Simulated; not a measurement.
CH12Si4: nudged elastic band

The run: nudged elastic band of CH12Si4. Method and program: RKS PBE0-D4/STO-3G.

It belongs to a series of runs on one base structure; here: band between the two ends.

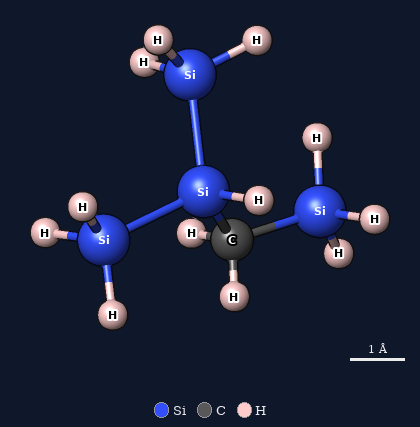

*The starting structure (ball-and-stick view, seen at a tilt).*

### Results in brief

| quantity | value |
| --- | --- |
| outcome | converged |
| highest image above the start | 0.026 eV |
| highest image above the end | 0.026 eV |
| hardware | 1 thread of an Arm (aarch64) CPU, shared host |
| wall time | 2.3 min |
| peak memory | 0.14 GiB |

### Notes

Whether the highest image is a saddle point, and of what order, was not checked.

### The input
```yaml
crystal:
  periodic: [false, false, false]
  atoms:
    - { symbol: Si, position_ang: [-1.799311, 0.155057, -1.912297] }
    - { symbol: C, position_ang: [-1.118002, -0.690304, -0.389818] }
    - { symbol: Si, position_ang: [0.658832, -0.243262, 0.038339] }
    - { symbol: Si, position_ang: [0.859472, 1.94897, 0.489655] }
    - { symbol: Si, position_ang: [1.389415, -1.51127, 1.743399] }
    - { symbol: H, position_ang: [-3.141432, -0.297829, -2.192356] }
    - { symbol: H, position_ang: [-1.829753, 1.584854, -1.716801] }
    - { symbol: H, position_ang: [-0.968715, -0.131077, -3.057748] }
    - { symbol: H, position_ang: [-1.182063, -1.773941, -0.534105] }
    - { symbol: H, position_ang: [-1.764637, -0.459452, 0.463158] }
    - { symbol: H, position_ang: [1.471088, -0.54151, -1.121831] }
    - { symbol: H, position_ang: [2.175894, 2.248947, 1.001805] }
    - { symbol: H, position_ang: [-0.099337, 2.365269, 1.485894] }
    - { symbol: H, position_ang: [0.652159, 2.760988, -0.685979] }
    - { symbol: H, position_ang: [0.631728, -1.255132, 2.945157] }
    - { symbol: H, position_ang: [2.776545, -1.242073, 2.039635] }
    - { symbol: H, position_ang: [1.269019, -2.918435, 1.443892] }
basis:
  gaussian: { orbitals: STO-3G }
hamiltonian:
  xc: pbe0
  dispersion: d4
neb:
  order_check: false
  images: 7
  f_tol: 0.03
  max_iterations: 60
  initial_path: idpp
  final_atoms:
    - { symbol: Si, position_ang: [-1.86205251, 0.18264078, -1.8546999] }
    - { symbol: C, position_ang: [-1.17957722, -0.61887398, -0.30966265] }
    - { symbol: Si, position_ang: [0.64025818, -0.27719537, 0.02572058] }
    - { symbol: Si, position_ang: [1.00397505, 1.91144596, 0.38206221] }
    - { symbol: Si, position_ang: [1.36157013, -1.53042539, 1.74557737] }
    - { symbol: H, position_ang: [-3.24631661, -0.17870819, -2.04961056] }
    - { symbol: H, position_ang: [-1.7741512, 1.61940535, -1.75268333] }
    - { symbol: H, position_ang: [-1.10912993, -0.23934428, -3.01115107] }
    - { symbol: H, position_ang: [-1.32532172, -1.70160936, -0.38555525] }
    - { symbol: H, position_ang: [-1.77353728, -0.29364244, 0.55062728] }
    - { symbol: H, position_ang: [1.37848392, -0.66944671, -1.15564897] }
    - { symbol: H, position_ang: [2.3646806, 2.14297224, 0.80485864] }
    - { symbol: H, position_ang: [0.13541655, 2.42227861, 1.41570909] }
    - { symbol: H, position_ang: [0.77681041, 2.69502096, -0.80871697] }
    - { symbol: H, position_ang: [1.13559134, -2.93574683, 1.50351439] }
    - { symbol: H, position_ang: [0.67861489, -1.18386464, 2.96923502] }
    - { symbol: H, position_ang: [2.77558739, -1.34510671, 1.97042309] }
```

Launched with:
```bash
dft run input.yaml --threads 1 --pin off --max-ram 2048MiB --backend cpu --events-out ev --progress --plain --runs-dir out
```

### Output
```
Engine: dft, aarch64-unknown-linux-gnu
Functional definition: PBE0
  parameter a = 0.25
  parameter kappa = 0.804
  parameter beta = 0.06672455060314922
  exchange = (1 - a)*pbe_x(kappa = kappa, mu = beta*pi^2/3) + a*exact_x
  correlation = pbe_c(beta = beta)
701 factors; integrals over basis functions are off by at most 1.6e-5 eV
mean field evaluation 1: about -32350.5739 eV, gradient 2.2e1 eV
mean field evaluation 2: about -32351.4953 eV, gradient 1.5e1 eV
mean field evaluation 4: about -32352.2428 eV, gradient 3.2e-1 eV
mean field evaluation 8: about -32352.1916 eV, gradient 5.9e-3 eV
mean field -32352.19157400 eV, -1188.9211112415 hartree, gradient 2.1e-5 eV, S^2 0.000000; 0 other end points of the search recorded, 0 dependent functions left out
the calculation of the forces begins
reference -32352.19159562 eV, -1188.9211120358 hartree; 37, 37 occupied and 16, 16 virtual orbitals, 701 factors
701 factors; integrals over basis functions are off by at most 2.2e-5 eV
mean field evaluation 16: about -32352.2283 eV, gradient 2.3e0 eV
mean field -32352.19185767 eV, -1188.9211216660 hartree, gradient 2.1e-5 eV, S^2 0.000000; 0 other end points of the search recorded, 0 dependent functions left out
[... from here on the field's lines of each further geometry are left out, up to the last ...]
NEB iter   1: max|band force component| = 2.979e-1 eV/Å  barrier→ = 0.0663 eV  barrier← = 0.0662 eV  CI = image 4  Δτ_max = 0.1865 Å  (182 SCF iters)
NEB iter   2: max|band force component| = 2.831e-1 eV/Å  barrier→ = 0.0580 eV  barrier← = 0.0579 eV  CI = image 4  Δτ_max = 0.0740 Å  (142 SCF iters)
NEB iter   3: max|band force component| = 4.136e-2 eV/Å  barrier→ = 0.0262 eV  barrier← = 0.0260 eV  CI = image 4  Δτ_max = 0.0070 Å  (144 SCF iters)
the calculation of the forces begins
reference -32352.18826340 eV, -1188.9209895792 hartree; 37, 37 occupied and 16, 16 virtual orbitals, 701 factors
701 factors; integrals over basis functions are off by at most 2.5e-5 eV
mean field -32352.16614903 eV, -1188.9201768911 hartree, gradient 4.8e-5 eV, S^2 0.000000; 1 other end points of the search recorded, 0 dependent functions left out
the calculation of the forces begins
reference -32352.16617095 eV, -1188.9201776967 hartree; 37, 37 occupied and 16, 16 virtual orbitals, 701 factors
NEB iter   4: max|band force component| = 1.288e-2 eV/Å  barrier→ = 0.0259 eV  barrier← = 0.0257 eV  CI = image 4  Δτ_max = 0.0000 Å  (254 SCF iters)
```

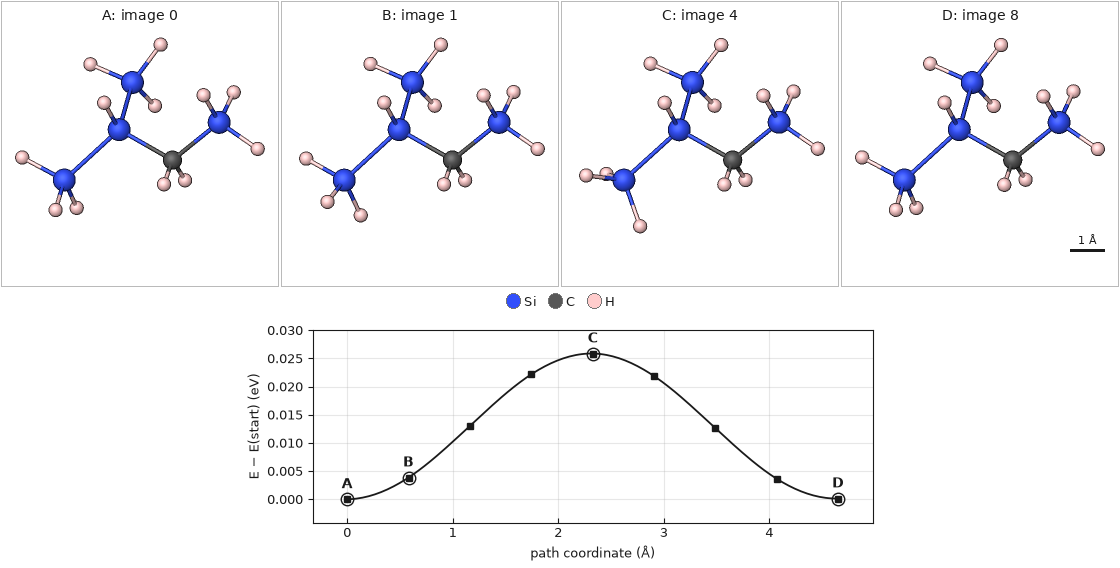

*Images of the last band (counted from 0; ball-and-stick, seen at a tilt) above the energy along the path; the line is a cubic interpolation that uses the forces.*

The highest image is number 4, 0.026 eV above the start and 0.026 eV above the end (the climbing image); start and end have the same energy. The path is 4.65 Å long. The band converged in 4 iterations.

```
Total energy: -32352.58623866 eV, -1188.9356149000 hartree
Atom 0 at    -1.971903     0.324010    -1.712839 Å, force     0.004832    -0.008252     0.012899 eV/Å
Atom 1 at    -1.262130    -0.499147    -0.190586 Å, force    -0.007546     0.004215    -0.012500 eV/Å
Atom 2 at     0.604112    -0.348096    -0.002835 Å, force     0.011017    -0.001931    -0.009695 eV/Å
Atom 3 at     1.222284     1.802629     0.205499 Å, force    -0.006684    -0.000763    -0.001826 eV/Å
Atom 4 at     1.332735    -1.607496     1.716552 Å, force     0.001364     0.001955    -0.003519 eV/Å
Atom 5 at    -3.396669     0.104655    -1.794029 Å, force    -0.000443     0.001181    -0.000856 eV/Å
Atom 6 at    -1.729584     1.745977    -1.671945 Å, force     0.000469    -0.000425     0.002602 eV/Å
Atom 7 at    -1.355575    -0.209330    -2.903689 Å, force    -0.000431     0.000324     0.000288 eV/Å
Atom 8 at    -1.527895    -1.561180    -0.213724 Å, force     0.000122    -0.001286     0.004337 eV/Å
Atom 9 at    -1.751262    -0.084704     0.696814 Å, force     0.000825    -0.001884     0.003591 eV/Å
Atom 10 at     1.197175    -0.863880    -1.218161 Å, force    -0.001919     0.002418     0.000473 eV/Å
Atom 11 at     2.627836     1.905544     0.517896 Å, force     0.000210    -0.001132     0.000707 eV/Å
Atom 12 at     0.491678     2.455719     1.265444 Å, force     0.001544    -0.001285     0.000966 eV/Å
Atom 13 at     0.988596     2.545411    -1.009956 Å, force     0.003127     0.003296     0.001520 eV/Å
Atom 14 at     0.234137    -2.233201     2.414274 Å, force    -0.000851     0.006975    -0.006046 eV/Å
Atom 15 at     2.064243    -0.820249     2.681031 Å, force    -0.004774    -0.000829     0.000338 eV/Å
Atom 16 at     2.213123    -2.656865     1.260252 Å, force    -0.000862    -0.002578     0.006720 eV/Å
Dipole moment:    -0.046427    -0.040542     0.016990 e Å
this run last wrote the band of iteration 4 to [file]
```

### The last band as extended XYZ (Å, eV, eV/Å)
```
17
Properties=species:S:1:pos:R:3:forces:R:3 image=0 energy=-32352.61208
Si   -1.7993    0.1551   -1.9123    0.0080   0.0015  -0.0017
C    -1.1180   -0.6903   -0.3898   -0.0053   0.0054  -0.0040
Si    0.6588   -0.2433    0.0383    0.0107  -0.0077   0.0017
Si    0.8595    1.9490    0.4897    0.0023   0.0105   0.0049
Si    1.3894   -1.5113    1.7434   -0.0068   0.0050   0.0040
H    -3.1414   -0.2978   -2.1924    0.0006   0.0016   0.0014
H    -1.8298    1.5849   -1.7168   -0.0003  -0.0092  -0.0017
H    -0.9687   -0.1311   -3.0577   -0.0077   0.0032   0.0098
H    -1.1821   -1.7739   -0.5341   -0.0002   0.0010   0.0015
H    -1.7646   -0.4595    0.4632    0.0020  -0.0032  -0.0074
H     1.4711   -0.5415   -1.1218   -0.0027   0.0049  -0.0005
H     2.1759    2.2489    1.0018   -0.0112  -0.0020  -0.0046
H    -0.0993    2.3653    1.4859    0.0080  -0.0027  -0.0103
H     0.6522    2.7610   -0.6860    0.0011  -0.0041   0.0073
H     0.6317   -1.2551    2.9452    0.0022  -0.0032   0.0028
H     2.7765   -1.2421    2.0396    0.0000   0.0008  -0.0020
H     1.2690   -2.9184    1.4439   -0.0005  -0.0016  -0.0013
17
Properties=species:S:1:pos:R:3:forces:R:3 image=1 energy=-32352.60823
Si   -1.8471    0.1923   -1.8625    0.0021  -0.0029   0.0042
C    -1.1575   -0.6466   -0.3404    0.0036   0.0028  -0.0060
Si    0.6490   -0.2685    0.0275   -0.0024  -0.0040  -0.0004
Si    0.9569    1.9225    0.4215   -0.0024  -0.0001   0.0021
Si    1.3740   -1.5378    1.7351    0.0001   0.0012  -0.0024
H    -3.2179   -0.2014   -2.0871    0.0002   0.0000   0.0003
H    -1.8029    1.6261   -1.7051    0.0002  -0.0004   0.0006
H    -1.0698   -0.1628   -3.0254   -0.0004   0.0007  -0.0007
H    -1.2733   -1.7293   -0.4563    0.0002  -0.0010  -0.0008
H    -1.7680   -0.3681    0.5247    0.0005  -0.0020   0.0001
H     1.4129   -0.6217   -1.1499    0.0012   0.0024   0.0008
H     2.3021    2.1768    0.8795   -0.0007   0.0003   0.0006
H     0.0532    2.4027    1.4395   -0.0007   0.0002   0.0007
H     0.7421    2.7155   -0.7653   -0.0002   0.0005   0.0007
H     0.4569   -1.4888    2.8489    0.0029   0.0072   0.0005
H     2.6608   -1.0903    2.2129    0.0021  -0.0038  -0.0039
H     1.5094   -2.9206    1.3426   -0.0064  -0.0012   0.0037
17
Properties=species:S:1:pos:R:3:forces:R:3 image=2 energy=-32352.59906
Si   -1.8907    0.2336   -1.8134    0.0037  -0.0050   0.0080
C    -1.1951   -0.5992   -0.2903    0.0013   0.0030  -0.0094
Si    0.6363   -0.2943    0.0182    0.0003  -0.0052  -0.0055
Si    1.0497    1.8895    0.3508   -0.0050  -0.0003   0.0024
Si    1.3592   -1.5640    1.7289    0.0015   0.0019  -0.0040
H    -3.2843   -0.1014   -1.9874    0.0002   0.0001  -0.0003
H    -1.7763    1.6672   -1.6950    0.0002  -0.0006   0.0011
H    -1.1662   -0.1861   -2.9887    0.0000   0.0005  -0.0006
H    -1.3626   -1.6779   -0.3759    0.0001  -0.0016  -0.0003
H    -1.7675   -0.2730    0.5840    0.0008  -0.0032   0.0014
H     1.3476   -0.7027   -1.1742    0.0010   0.0040   0.0008
H     2.4197    2.0962    0.7560   -0.0007   0.0000   0.0011
H     0.2030    2.4315    1.3866   -0.0002  -0.0002   0.0017
H     0.8266    2.6630   -0.8474    0.0007   0.0026   0.0021
H     0.3285   -1.7366    2.7250    0.0017   0.0122   0.0006
H     2.4994   -0.9682    2.3846    0.0032  -0.0041  -0.0050
H     1.7536   -2.8777    1.2783   -0.0089  -0.0042   0.0058
17
Properties=species:S:1:pos:R:3:forces:R:3 image=3 energy=-32352.58990
Si   -1.9317    0.2777   -1.7642    0.0047  -0.0069   0.0111
C    -1.2303   -0.5495   -0.2404   -0.0029   0.0030  -0.0115
Si    0.6210   -0.3210    0.0087    0.0056  -0.0047  -0.0093
Si    1.1380    1.8494    0.2787   -0.0063  -0.0003   0.0007
Si    1.3454   -1.5874    1.7236    0.0018   0.0022  -0.0042
H    -3.3430    0.0009   -1.8913   -0.0001   0.0005  -0.0008
H    -1.7513    1.7072   -1.6850    0.0002  -0.0006   0.0019
H    -1.2603   -0.2016   -2.9483    0.0000   0.0002  -0.0001
H    -1.4483   -1.6212   -0.2948   -0.0001  -0.0018   0.0016
H    -1.7626   -0.1775    0.6410    0.0008  -0.0031   0.0029
H     1.2752   -0.7838   -1.1966   -0.0002   0.0041   0.0007
H     2.5281    2.0056    0.6351   -0.0003  -0.0004   0.0012
H     0.3491    2.4493    1.3281    0.0007  -0.0008   0.0019
H     0.9083    2.6057   -0.9292    0.0022   0.0039   0.0024
H     0.2531   -1.9881    2.5787   -0.0003   0.0118  -0.0017
H     2.2980   -0.8769    2.5439    0.0007  -0.0021  -0.0032
H     1.9922   -2.7890    1.2520   -0.0064  -0.0051   0.0064
17
Properties=species:S:1:pos:R:3:forces:R:3 image=4 energy=-32352.58622
Si   -1.9719    0.3240   -1.7128    0.0048  -0.0083   0.0129
C    -1.2621   -0.4991   -0.1906   -0.0075   0.0042  -0.0125
Si    0.6041   -0.3481   -0.0028    0.0110  -0.0019  -0.0097
Si    1.2223    1.8026    0.2055   -0.0067  -0.0008  -0.0018
Si    1.3327   -1.6075    1.7166    0.0014   0.0020  -0.0035
H    -3.3967    0.1047   -1.7940   -0.0004   0.0012  -0.0009
H    -1.7296    1.7460   -1.6719    0.0005  -0.0004   0.0026
H    -1.3556   -0.2093   -2.9037   -0.0004   0.0003   0.0003
H    -1.5279   -1.5612   -0.2137    0.0001  -0.0013   0.0043
H    -1.7513   -0.0847    0.6968    0.0008  -0.0019   0.0036
H     1.1972   -0.8639   -1.2182   -0.0019   0.0024   0.0005
H     2.6278    1.9055    0.5179    0.0002  -0.0011   0.0007
H     0.4917    2.4557    1.2654    0.0015  -0.0013   0.0010
H     0.9886    2.5454   -1.0100    0.0031   0.0033   0.0015
H     0.2341   -2.2332    2.4143   -0.0009   0.0070  -0.0060
H     2.0642   -0.8202    2.6810   -0.0048  -0.0008   0.0003
H     2.2131   -2.6569    1.2603   -0.0009  -0.0026   0.0067
17
Properties=species:S:1:pos:R:3:forces:R:3 image=5 energy=-32352.59022
Si   -2.0115    0.3726   -1.6579    0.0047  -0.0078   0.0122
C    -1.2892   -0.4482   -0.1403   -0.0092   0.0035  -0.0108
Si    0.5869   -0.3751   -0.0164    0.0119   0.0012  -0.0062
Si    1.3019    1.7505    0.1312   -0.0043  -0.0010  -0.0035
Si    1.3210   -1.6258    1.7061    0.0001   0.0017  -0.0035
H    -3.4458    0.2109   -1.6919   -0.0007   0.0015  -0.0004
H    -1.7100    1.7837   -1.6552    0.0006  -0.0002   0.0029
H    -1.4542   -0.2101   -2.8548   -0.0010   0.0003   0.0006
H    -1.6005   -1.4981   -0.1314    0.0003  -0.0006   0.0057
H    -1.7312    0.0057    0.7524    0.0003  -0.0005   0.0035
H     1.1161   -0.9413   -1.2387   -0.0027   0.0003   0.0003
H     2.7190    1.7988    0.4014    0.0012  -0.0008   0.0000
H     0.6311    2.4513    1.2002    0.0020  -0.0012  -0.0003
H     1.0638    2.4826   -1.0898    0.0034   0.0014  -0.0003
H     0.2710   -2.4635    2.2361    0.0000   0.0009  -0.0095
H     1.8079   -0.8054    2.7899   -0.0100  -0.0005   0.0029
H     2.4046   -2.4888    1.2991    0.0035   0.0019   0.0063
17
Properties=species:S:1:pos:R:3:forces:R:3 image=6 energy=-32352.59947
Si   -2.0496    0.4227   -1.5998    0.0045  -0.0058   0.0093
C    -1.3106   -0.3965   -0.0896   -0.0073   0.0024  -0.0077
Si    0.5701   -0.4005   -0.0306    0.0075   0.0026  -0.0020
Si    1.3786    1.6947    0.0548   -0.0019  -0.0013  -0.0037
Si    1.3070   -1.6438    1.6936   -0.0004   0.0019  -0.0023
H    -3.4897    0.3212   -1.5831   -0.0006   0.0015   0.0002
H    -1.6896    1.8196   -1.6378    0.0006   0.0001   0.0024
H    -1.5578   -0.2074   -2.8013   -0.0013   0.0007   0.0003
H    -1.6645   -1.4319   -0.0472    0.0005   0.0001   0.0051
H    -1.7022    0.0941    0.8073   -0.0002   0.0005   0.0027
H     1.0343   -1.0139   -1.2564   -0.0020  -0.0011   0.0004
H     2.8045    1.6869    0.2799    0.0013  -0.0007  -0.0004
H     0.7728    2.4401    1.1324    0.0017  -0.0005  -0.0013
H     1.1329    2.4173   -1.1704    0.0025  -0.0008  -0.0015
H     0.3553   -2.6694    2.0504    0.0023  -0.0023  -0.0099
H     1.5360   -0.8373    2.8690   -0.0112  -0.0022   0.0029
H     2.5533   -2.2962    1.3688    0.0039   0.0051   0.0057
17
Properties=species:S:1:pos:R:3:forces:R:3 image=7 energy=-32352.60846
Si   -2.0841    0.4743   -1.5403    0.0036  -0.0032   0.0048
C    -1.3264   -0.3434   -0.0391   -0.0020   0.0012  -0.0039
Si    0.5536   -0.4237   -0.0434    0.0011   0.0015   0.0011
Si    1.4515    1.6364   -0.0239   -0.0001  -0.0010  -0.0024
Si    1.2902   -1.6625    1.6818   -0.0010   0.0015  -0.0007
H    -3.5258    0.4364   -1.4708   -0.0001   0.0010   0.0008
H    -1.6660    1.8530   -1.6228    0.0003   0.0003   0.0015
H    -1.6634   -0.2022   -2.7435   -0.0012   0.0011  -0.0004
H    -1.7203   -1.3622    0.0385    0.0002   0.0000   0.0025
H    -1.6655    0.1814    0.8598   -0.0006   0.0004   0.0013
H     0.9528   -1.0800   -1.2699   -0.0004  -0.0011   0.0005
H     2.8828    1.5713    0.1520    0.0008  -0.0002  -0.0003
H     0.9163    2.4247    1.0605    0.0006   0.0004  -0.0014
H     1.1937    2.3486   -1.2526    0.0010  -0.0018  -0.0015
H     0.4811   -2.8442    1.8657    0.0031  -0.0017  -0.0061
H     1.2580   -0.9169    2.9176   -0.0068  -0.0029   0.0008
H     2.6524   -2.0912    1.4704    0.0014   0.0045   0.0033
17
Properties=species:S:1:pos:R:3:forces:R:3 image=8 energy=-32352.61195
Si   -1.9841    0.3434   -1.6991   -0.0009   0.0002   0.0011
C    -1.2709   -0.4741   -0.1765   -0.0012  -0.0038   0.0014
Si    0.6001   -0.3565   -0.0135   -0.0005  -0.0021   0.0013
Si    1.2650    1.7799    0.1946   -0.0006   0.0019  -0.0001
Si    1.3109   -1.6192    1.7038   -0.0007  -0.0001  -0.0006
H    -3.4145    0.1560   -1.7578    0.0003   0.0011   0.0001
H    -1.7085    1.7598   -1.6811    0.0004   0.0002   0.0007
H    -1.3969   -0.2203   -2.8907   -0.0003   0.0010  -0.0010
H    -1.5571   -1.5311   -0.1824    0.0020   0.0022  -0.0015
H    -1.7398   -0.0391    0.7121    0.0008  -0.0001  -0.0007
H     1.1742   -0.8899   -1.2302    0.0007  -0.0007   0.0001
H     2.6764    1.8513    0.4889    0.0002   0.0001   0.0000
H     0.5636    2.4414    1.2689   -0.0007  -0.0002  -0.0014
H     1.0314    2.5357   -1.0128    0.0002  -0.0004  -0.0002
H     0.8902   -2.9925    1.5563    0.0001   0.0003   0.0005
H     0.7894   -1.1364    2.9603    0.0002   0.0004   0.0004
H     2.7514   -1.6087    1.7991    0.0000   0.0000   0.0001
```
